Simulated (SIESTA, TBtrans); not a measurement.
# Transport through 17 atomic layers of GaAs(001), As-terminated, between Au(100) leads (relaxed at zero bias, lead layers held), part 2 of 3

A study of how the conductance of 17 atomic layers of GaAs(001), As-terminated, between Au(100) leads (relaxed at zero bias, lead layers held) changes with the level of theory. The current runs along the third cell vector; the first and last atoms are layers of the leads.

SIESTA 5.4.2 and TBtrans 5.4.2; PBE, numerical atomic orbitals (DZP), PseudoDojo norm-conserving files converted to PSML; other levels are named step by step (the session's first sound run).

So far. Step 2 (Relaxing the channel): The path lists 7 of the run's 8 geometries; the energy of the last one is missing from the table. From the first geometry to the last the energy changes by -0.431 eV. Step 3 (Bulk run of the lead): SIESTA lists orbital radii in bohr. The longest on the lead's atoms, 6.13 bohr, is 3.24 Å, so two such orbitals overlap up to 6.49 Å; the nearest atoms of layers two apart are 10.63 Å apart.

## (4) Self-consistent junction, 0 V, case PBE, DZP, periodic

This step: PBE, numerical atomic orbitals (DZP), PseudoDojo norm-conserving files converted to PSML; periodic run of the junction (SIESTA 5.4.2).

System of this step: 17 atomic layers of GaAs(001), As-terminated, between Au(100) leads as built, then relaxed. The cell holds 43 atoms: 26 Au, 9 As and 8 Ga. Cell: a = 4.170 Å, b = 4.170 Å, c = 50.696 Å, α = 90.0°, β = 90.0°, γ = 90.0°. Regions: left electrode layer, 8 atoms (8 Au); scattering region, 27 atoms (10 Au, 9 As and 8 Ga); right electrode layer, 8 atoms (8 Au). The structure's axis is c.

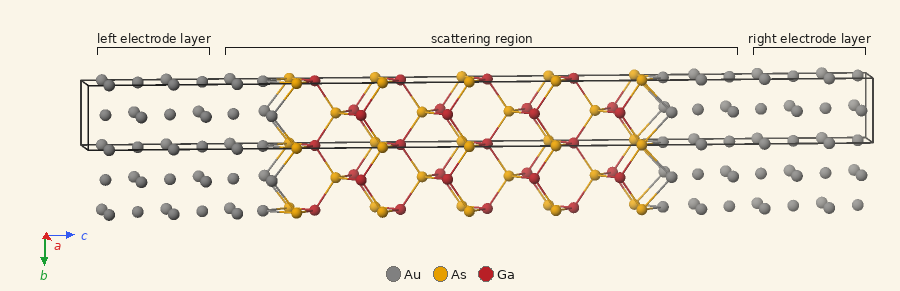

The cell of this step (gold grey, arsenic orange, gallium red). 1×2×1 cells are drawn. Some periodic images of atoms are drawn too.

The junction runs as a periodic cell, and its Hamiltonian is saved for the transmission.

Input file DEV.fdf:

```
SystemLabel DEV
NumberOfAtoms 43
NumberOfSpecies 3
%block ChemicalSpeciesLabel
  1 79 Au
  2 33 As
  3 31 Ga
%endblock ChemicalSpeciesLabel
LatticeConstant 1.0 Ang
%block LatticeVectors
  4.170000 0.000000 0.000000
  0.000000 4.170000 0.000000
  0.000000 0.000000 50.695867
%endblock LatticeVectors
AtomicCoordinatesFormat Ang
%block AtomicCoordinatesAndAtomicSpecies
  0.000000 0.000000 1.042500 1
  2.085000 2.085000 1.042500 1
  2.085000 0.000000 3.127500 1
  0.000000 2.085000 3.127500 1
  0.000000 0.000000 5.212500 1
  2.085000 2.085000 5.212500 1
  2.085000 0.000000 7.297500 1
  0.000000 2.085000 7.297500 1
  -0.000000 0.000000 9.320625 1
  2.085000 2.085000 9.307146 1
  2.085000 -0.000000 11.218546 1
  -0.000000 2.085000 11.552223 1
  0.000000 -0.000000 13.155672 2
  2.085000 -0.000000 14.568672 3
  2.085000 2.085000 15.926591 2
  -0.000000 2.085000 17.322482 3
  0.000000 -0.000000 18.706589 2
  2.085000 -0.000000 20.105572 3
  2.085000 2.085000 21.506542 2
  -0.000000 2.085000 22.908579 3
  -0.000000 -0.000000 24.312873 2
  2.085000 -0.000000 25.713131 3
  2.085000 2.085000 27.117141 2
  0.000000 2.085000 28.513604 3
  0.000000 -0.000000 29.911820 2
  2.085000 0.000000 31.292605 3
  2.085000 2.085000 32.681597 2
  -0.000000 2.085000 34.044703 3
  0.000000 0.000000 35.459712 2
  2.085000 -0.000000 37.063965 1
  0.000000 2.085000 37.390297 1
  0.000000 -0.000000 39.308042 1
  2.085000 2.085000 39.326824 1
  2.085000 0.000000 41.355644 1
  -0.000000 2.085000 41.363457 1
  0.000000 0.000000 43.398367 1
  2.085000 2.085000 43.398367 1
  2.085000 0.000000 45.483367 1
  0.000000 2.085000 45.483367 1
  0.000000 0.000000 47.568367 1
  2.085000 2.085000 47.568367 1
  2.085000 0.000000 49.653367 1
  0.000000 2.085000 49.653367 1
%endblock AtomicCoordinatesAndAtomicSpecies
XC.Functional GGA
XC.Authors PBE
PAO.BasisSize DZP
PAO.EnergyShift 0.01 Ry
PAO.SplitNorm 0.15
Mesh.Cutoff 300 Ry
ElectronicTemperature 300 K
Spin non-polarized
MaxSCFIterations 200
SCF.MustConverge true
SCF.DM.Tolerance 0.0001
SCF.H.Tolerance 0.001 eV
SCF.Mixer.Method Pulay
SCF.Mixer.Weight 0.05
SCF.Mixer.History 10
WriteMullikenPop 1
%block kgrid.MonkhorstPack
  6 0 0 0.0
  0 6 0 0.0
  0 0 2 0.0
%endblock kgrid.MonkhorstPack
%block TS.Elecs
  Left
  Right
%endblock TS.Elecs
%block TS.Elec.Left
  HS ELEC.TSHS
  DM-init bulk
  chemical-potential Left
  semi-inf-direction -A3
  electrode-position 1
  bulk true
  Eta 0.0001 eV
  Out-of-core true
  tbt.Out-of-core false
%endblock TS.Elec.Left
%block TS.Elec.Right
  HS ELEC.TSHS
  DM-init bulk
  chemical-potential Right
  semi-inf-direction +A3
  electrode-position end -1
  bulk true
  Eta 0.0001 eV
  Out-of-core true
  tbt.Out-of-core false
%endblock TS.Elec.Right
%block TS.ChemPots
  Left
  Right
%endblock TS.ChemPots
%block TS.ChemPot.Left
  mu V/2
  contour.eq
    begin
      C-Left
      T-Left
    end
%endblock TS.ChemPot.Left
%block TS.Contour.C-Left
  part circle
  from -130.0 eV + V/2 to -10 kT + V/2
  points 40
  method g-legendre
%endblock TS.Contour.C-Left
%block TS.Contour.T-Left
  part tail
  from prev to inf
  points 10
  method g-fermi
%endblock TS.Contour.T-Left
%block TS.ChemPot.Right
  mu -V/2
  contour.eq
    begin
      C-Right
      T-Right
    end
%endblock TS.ChemPot.Right
%block TS.Contour.C-Right
  part circle
  from -130.0 eV - V/2 to -10 kT - V/2
  points 40
  method g-legendre
%endblock TS.Contour.C-Right
%block TS.Contour.T-Right
  part tail
  from prev to inf
  points 10
  method g-fermi
%endblock TS.Contour.T-Right
TS.Elecs.Neglect.Principal true
TS.Contours.Eq.Pole 2.5 eV
%block TS.Contours.nEq
  neq
%endblock TS.Contours.nEq
%block TS.Contour.nEq.neq
  part line
  from -|V|/2 - 5 kT to |V|/2 + 5 kT
  delta 0.02 eV
  method mid-rule
%endblock TS.Contour.nEq.neq
Diag.ParallelOverK true
SaveElectrostaticPotential true
DM.UseSaveDM true
SolutionMethod diagon
TS.HS.Save true
```

Run with:

```bash
$ OMP_NUM_THREADS=1 mpirun -n 4 siesta DEV.fdf > periodic.scf0.out
```

What it wrote:

```text
[set-up: chosen lines alone; mixer, timer, moment and ruler lines and repeats of a warning are left out throughout]
                           *  WELCOME TO SIESTA  *
reinit: Reading from file DEV.fdf
reinit: System Label: DEV
Semicore shell(s) with  8 electrons included in the valence for Au
Semicore shell(s) with 10 electrons included in the valence for As
Semicore shell(s) with 10 electrons included in the valence for Ga
# WARNING: This information might be incomplete!
siesta: System type = bulk
initatomlists: Number of atoms, orbitals, and projectors:     43   800   956
redata: Spin configuration                          = none
redata: Mesh Cutoff                                 =   300.0000 Ry
redata: Max. number of SCF Iter                     =      200
Total number of electrons:   733.000000
siesta: k-grid: Number of k-points = 46
Attempting to read DM from file... Failed...
InitMesh: MESH = 48 x 48 x 540 = 1244160
InitMesh: Mesh cutoff (required, used) =   300.000   313.577 Ry
[...]
iscf     Eharris(eV)        E_KS(eV)     FreeEng(eV)     dDmax    Ef(eV) dHmax(eV)
   scf:    1  -121307.396808  -138713.345093  -138713.485825  1.708052 -0.449153667.658865
   scf:    2  1663238.527896   412055.139836   412055.014497 28.894718 -3.940798**********
   scf:    3  -178223.505964  -146277.332100  -146277.372843 29.104001 -1.618777250.052286
   scf:    4  -146787.476519  -147048.649864  -147048.680785  0.876304 -1.742321143.748189
   scf:    5  -147225.626089  -147280.397280  -147280.425282  0.321844 -1.784451 67.321061
   scf:    6  -147408.474660  -147376.667703  -147376.693693  0.199186 -1.812670 16.135422
   scf:    7  -147401.873950  -147390.525077  -147390.545146  0.142082 -1.893668 13.934799
   scf:    8  -147408.958876  -147401.141638  -147401.158917  0.102533 -1.951961  9.183740
   scf:    9  -147433.761991  -147422.449289  -147422.470305  0.310093 -2.187332 11.603477
   scf:   10  -147426.672304  -147425.904598  -147425.925311  0.132972 -2.321186  5.591472
   scf:   11  -147427.142506  -147426.690980  -147426.711976  0.043872 -2.388194  3.030524
   scf:   12  -147426.904575  -147426.846725  -147426.868087  0.027710 -2.438085  2.831897
   scf:   13  -147427.015404  -147426.973547  -147426.994774  0.012106 -2.474253  1.628593
   scf:   14  -147427.037148  -147427.018858  -147427.039994  0.007006 -2.489111  0.552570
   scf:   15  -147427.021927  -147427.024674  -147427.045820  0.006231 -2.503810  0.444518
   scf:   16  -147427.034553  -147427.030947  -147427.052099  0.002705 -2.504687  0.258927
   scf:   17  -147427.039823  -147427.036503  -147427.057588  0.008060 -2.518089  0.262639
   scf:   18  -147427.040022  -147427.038692  -147427.059776  0.003730 -2.521958  0.077721
   scf:   19  -147427.038941  -147427.038861  -147427.059960  0.001045 -2.523734  0.019330
   scf:   20  -147427.038993  -147427.038940  -147427.060025  0.000570 -2.524034  0.027021
   scf:   21  -147427.038992  -147427.038970  -147427.060054  0.000339 -2.523921  0.012560
   scf:   22  -147427.039030  -147427.039002  -147427.060081  0.000447 -2.524169  0.010189
   scf:   23  -147427.039031  -147427.039017  -147427.060094  0.000344 -2.524279  0.005923
   scf:   24  -147427.039042  -147427.039030  -147427.060106  0.000392 -2.524300  0.005388
   scf:   25  -147427.039041  -147427.039036  -147427.060112  0.000278 -2.524286  0.004360
   scf:   26  -147427.039048  -147427.039042  -147427.060117  0.000356 -2.524359  0.002728
   scf:   27  -147427.039044  -147427.039043  -147427.060118  0.000076 -2.524431  0.001898
   scf:   28  -147427.039045  -147427.039044  -147427.060119  0.000106 -2.524537  0.002248
   scf:   29  -147427.039045  -147427.039045  -147427.060119  0.000026 -2.524533  0.001220
   scf:   30  -147427.039045  -147427.039045  -147427.060120  0.000051 -2.524563  0.000883
SCF Convergence by DM+H criterion
max |DM_out - DM_in|         :     0.0000505478
max |H_out - H_in|      (eV) :     0.0008830938
SCF cycle converged after 30 iterations
[...]
siesta: E_KS(eV) =          -147427.0390
[...]
Max    0.336297    constrained
[...]
siesta: Final energy (eV):
siesta:  Band Struct. =  -22164.606866
siesta:       Kinetic =   62411.150288
siesta:       Hartree =  274712.139866
siesta:         Edftu =       0.000000
siesta:       Eso     =       0.000000
siesta:    Ext. field =       0.000000
siesta:         Exch. =  -27191.221813
siesta:         Corr. =   -1608.337047
siesta:     Bulk bias =       0.000000
siesta:   Exch.-corr. =  -28799.558860
siesta:  Ion-electron = -613912.516662
siesta:       Ion-ion =  158161.746323
siesta:       Ekinion =       0.000000
siesta: D3 dispersion =       0.000000
siesta:         Total = -147427.039045
siesta:         Fermi =      -2.524563
[...]
WARNING: BASIS_ENTHALPY and BASIS_HARRIS_ENTHALPY files are deprecated. They will be removed in future releases.
[...]
Job completed
Job completed
```

It took 12 min on 4 MPI ranks of Arm Neoverse V2, shared host; peak memory 1.8 GiB.

This step gave:

```yaml
free_energy: -147427.0601 eV
fermi_energy: -2.525 eV
orbitals: 800
lead_step: -0.03315 eV
```

This run is periodic; the leads' self-energies come in only at the next step. Counted from each run's Fermi level, the end layer's on-site energies lie 0.033 eV from those of the bulk electrode, a small step on average.

## (5) T(E) at 0 V, case PBE, DZP, periodic

This step: PBE, numerical atomic orbitals (DZP), PseudoDojo norm-conserving files converted to PSML; Hamiltonian of the periodic cell between leads' self-energies (TBtrans 5.4.2).

T(E) comes from the Green function of the saved Hamiltonian with both leads attached, energy by energy.

Input file TBT.fdf:

```
TS.Voltage 0 eV
TBT.HS DEV.TSHS
%block TBT.k
  12 0 0 0.0
  0 12 0 0.0
  0 0 1 0.0
%endblock TBT.k
%block TBT.Contour.line
  from -1.02 eV to 1.02 eV
  delta 0.04 eV
  method mid-rule
%endblock TBT.Contour.line
TBT.T.Bulk true
TBT.DOS.Gf true
TBT.T.Eig 0
TBT.Elecs.Eta 0.0001 eV
%include DEV.fdf
```

Run with:

```bash
$ OMP_NUM_THREADS=1 mpirun -n 4 tbtrans TBT.fdf > periodic.tbt0.out
```

What it wrote:

```text
[set-up: chosen lines alone; mixer, timer, moment and ruler lines and repeats of a warning are left out throughout]
                           *  WELCOME TO TBtrans  *
reinit: Reading from file TBT.fdf
reinit: System Label: DEV
tbt: Number of transport k-points = 74
tbt: Electronic temperature (reference)             =  300.0000 K
tbt: No applied bias
tbt:           >> Electrodes <<
tbt: >> Left
tbt:   Chemical shift                               =    0.000000 eV
tbt:   Electronic temperature                       =  300.000000 K
tbt:   Electrode self-energy imaginary Eta          =  0.1000E-03 eV
tbt: >> Right
tbt:   Chemical shift                               =    0.000000 eV
tbt:   Electronic temperature                       =  300.000000 K
tbt:   Electrode self-energy imaginary Eta          =  0.1000E-03 eV
ts:              >> TBtrans contour <<
 Left principal cell is perfect!
 Right principal cell is perfect!
Region (27): [A]-device
  [ 9 -- 35 ]
  [ 1 -- 8 ]
  [ 9 -- 14 ]
  [ 36 -- 43 ]
  [ 29 -- 35 ]
Region (5): [TRI] device region
tbt: [memory] sum of electrode and sparse: 14.847 MB
tbt: Estimated file size of DEV.TBT.nc: 11.571 MB
[...]
Currents (ensure entire Fermi function window):
Left -> Right, V [V] / I [A]:  0.00000     V /  0.00000     A
Left -> Right, V [V] / P [W]:  0.00000     V /  0.00000     W
```

Run time: 5.4 min. Hardware: 4 MPI ranks; peak memory 0.25 GiB.

Numbers from this step:

| Quantity | Value |
| --- | --- |
| transmission at the Fermi level | 0.01444 |
| open channels of the lead | 1.923 |
| conductance | 0.01518 G₀ |
| conductance per area | 6.76e12 S/m² |

One spin. Transmission against energy, zero at the Fermi level:

| energy (eV) | transmission |
| --- | --- |
| -1.000 | 0.138 |
| -0.920 | 0.114 |
| -0.880 | 0.105 |
| -0.760 | 0.0418 |
| -0.640 | 0.0427 |
| -0.520 | 0.00983 |
| -0.400 | 0.00960 |
| -0.280 | 0.0161 |
| -0.160 | 0.0194 |
| -0.120 | 0.0318 |
| -0.040 | 0.0141 |
| 0.000 | 0.0144 |
| 0.040 | 0.0157 |
| 0.160 | 0.0221 |
| 0.280 | 0.0337 |
| 0.400 | 0.0462 |
| 0.520 | 0.0469 |
| 0.640 | 0.0792 |
| 0.760 | 0.111 |
| 0.880 | 0.138 |
| 1.000 | 0.205 |

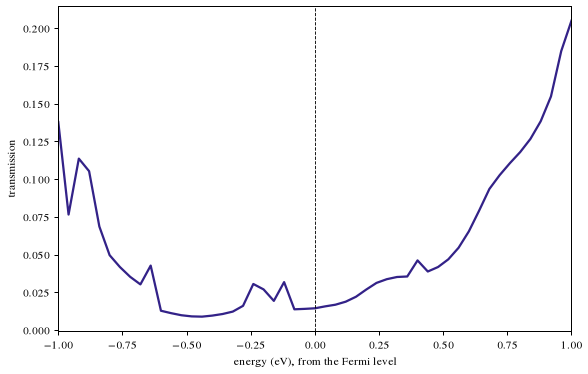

Transmission against energy.

At the mean Fermi level; k in fractions of b1, b2. Transmission by k, the first 40 of 74 rows:

| k1 | k2 | weight | t |
| --- | --- | --- | --- |
| -0.4167 | 0 | 0.01389 | 0.07268 |
| -0.3333 | 0 | 0.01389 | 0.03072 |
| -0.25 | 0 | 0.01389 | 0.02094 |
| -0.1667 | 0 | 0.01389 | 0.03195 |
| -0.08333 | 0 | 0.01389 | 0.04702 |
| 0 | 0 | 0.006944 | 0.989 |
| 0.5 | 0 | 0.006944 | 0.08465 |
| -0.4167 | 0.08333 | 0.01389 | 0.001779 |
| -0.3333 | 0.08333 | 0.01389 | 0.001236 |
| -0.25 | 0.08333 | 0.01389 | 0.001681 |
| -0.1667 | 0.08333 | 0.01389 | 0.00199 |
| -0.08333 | 0.08333 | 0.01389 | 0.01161 |
| 0 | 0.08333 | 0.01389 | 0.04504 |
| 0.08333 | 0.08333 | 0.01389 | 0.01161 |
| 0.1667 | 0.08333 | 0.01389 | 0.00199 |
| 0.25 | 0.08333 | 0.01389 | 0.001681 |
| 0.3333 | 0.08333 | 0.01389 | 0.001236 |
| 0.4167 | 0.08333 | 0.01389 | 0.001779 |
| 0.5 | 0.08333 | 0.01389 | 0.001746 |
| -0.4167 | 0.1667 | 0.01389 | 1.55e-5 |
| -0.3333 | 0.1667 | 0.01389 | 2.09e-5 |
| -0.25 | 0.1667 | 0.01389 | 4.37e-5 |
| -0.1667 | 0.1667 | 0.01389 | 3.72e-4 |
| -0.08333 | 0.1667 | 0.01389 | 0.001975 |
| 0 | 0.1667 | 0.01389 | 0.03294 |
| 0.08333 | 0.1667 | 0.01389 | 0.001975 |
| 0.1667 | 0.1667 | 0.01389 | 3.72e-4 |
| 0.25 | 0.1667 | 0.01389 | 4.37e-5 |
| 0.3333 | 0.1667 | 0.01389 | 2.09e-5 |
| 0.4167 | 0.1667 | 0.01389 | 1.55e-5 |
| 0.5 | 0.1667 | 0.01389 | 1.29e-5 |
| -0.4167 | 0.25 | 0.01389 | 5.51e-6 |
| -0.3333 | 0.25 | 0.01389 | 3.48e-6 |
| -0.25 | 0.25 | 0.01389 | 4.11e-6 |
| -0.1667 | 0.25 | 0.01389 | 4.40e-5 |
| -0.08333 | 0.25 | 0.01389 | 0.001614 |
| 0 | 0.25 | 0.01389 | 0.02086 |
| 0.08333 | 0.25 | 0.01389 | 0.001614 |
| 0.1667 | 0.25 | 0.01389 | 4.40e-5 |
| 0.25 | 0.25 | 0.01389 | 4.11e-6 |

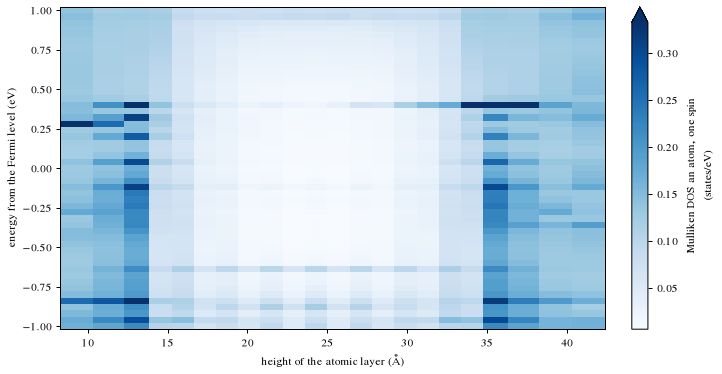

Mulliken DOS an atom, one spin over height of the atomic layer and energy from the Fermi level.

One spin. Open channels of the lead against energy, zero at the Fermi level:

| energy (eV) | open channels of the lead |
| --- | --- |
| -1.000 | 1.62 |
| -0.920 | 1.62 |
| -0.800 | 1.62 |
| -0.720 | 1.67 |
| -0.600 | 1.70 |
| -0.520 | 1.76 |
| -0.400 | 1.78 |
| -0.320 | 1.76 |
| -0.200 | 1.81 |
| -0.120 | 1.87 |
| 0.000 | 1.92 |
| 0.120 | 1.87 |
| 0.200 | 1.92 |
| 0.320 | 1.98 |
| 0.400 | 1.98 |
| 0.480 | 1.92 |
| 0.600 | 1.98 |
| 0.720 | 2.01 |
| 0.800 | 2.06 |
| 0.880 | 2.06 |
| 1.000 | 2.15 |

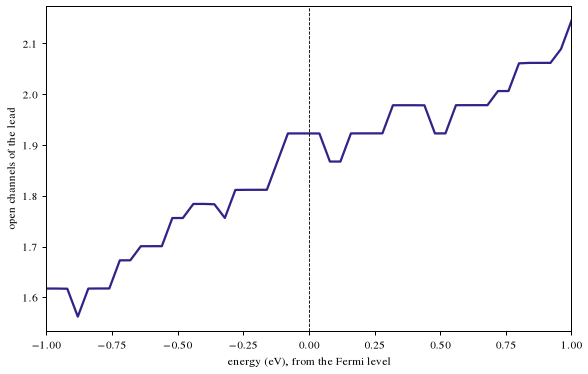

Open channels of the lead against energy.

The density of states, device has structure finer than the step of the table below, so its rows give means over 0.1 eV, whole bins alone (the curve runs from -1 to 1 eV). Peaks (eV: height): -0.96: 3.88, -0.84: 4.14, -0.64: 3.15, -0.12: 3.01, 0.40: 7.51, 0.96: 3.03.

One spin; device region. The density of states, device by energy, zero at the Fermi level; means over each step:

| energy (eV) | density of states, device (states/eV) |
| --- | --- |
| -0.9 | 3.31 |
| -0.8 | 3.02 |
| -0.7 | 2.50 |
| -0.6 | 2.44 |
| -0.5 | 2.18 |
| -0.4 | 2.38 |
| -0.3 | 2.51 |
| -0.2 | 2.52 |
| -0.1 | 2.59 |
| 0.0 | 2.30 |
| 0.1 | 2.12 |
| 0.2 | 2.29 |
| 0.3 | 2.63 |
| 0.4 | 4.32 |
| 0.5 | 2.05 |
| 0.6 | 2.09 |
| 0.7 | 2.17 |
| 0.8 | 2.29 |
| 0.9 | 2.57 |

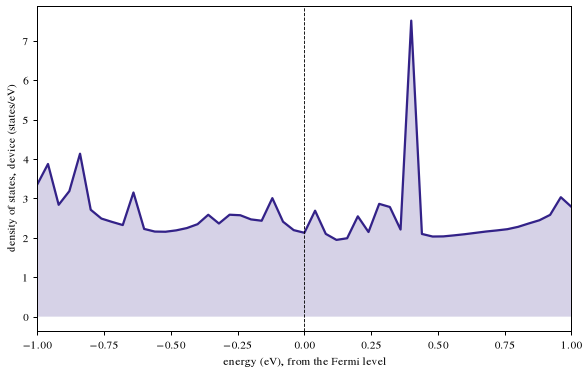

Density of states, device against energy.

The conductance is 0.0152 G0. A single transverse k-point gives 48 % of T at the Fermi level, so the value hangs on the mesh. By hand: With G0 = 2e²/h = 77.48 µS, G = 0.0152 × 77.48 µS = 1.18 µS, a resistance of 850 kΩ a cell. Per area that is a resistance of 0.148 Ω µm². The largest transmission lies at normal incidence, 0.99.

(Part 2 of 3 ends here.)

[Logs are printed without paths, hosts, clocks, repeated set-up lines and the standing remarks that a program may print on its own settings, such as how far it seeks lower states.]

[Hosts, paths, dates, database ids (printed as entryN), source tags and the programs' standing remarks are cut or masked in the printed files.]

[The hand estimate by Mott's formula is printed only where it lies within 25 % of the full integral.]
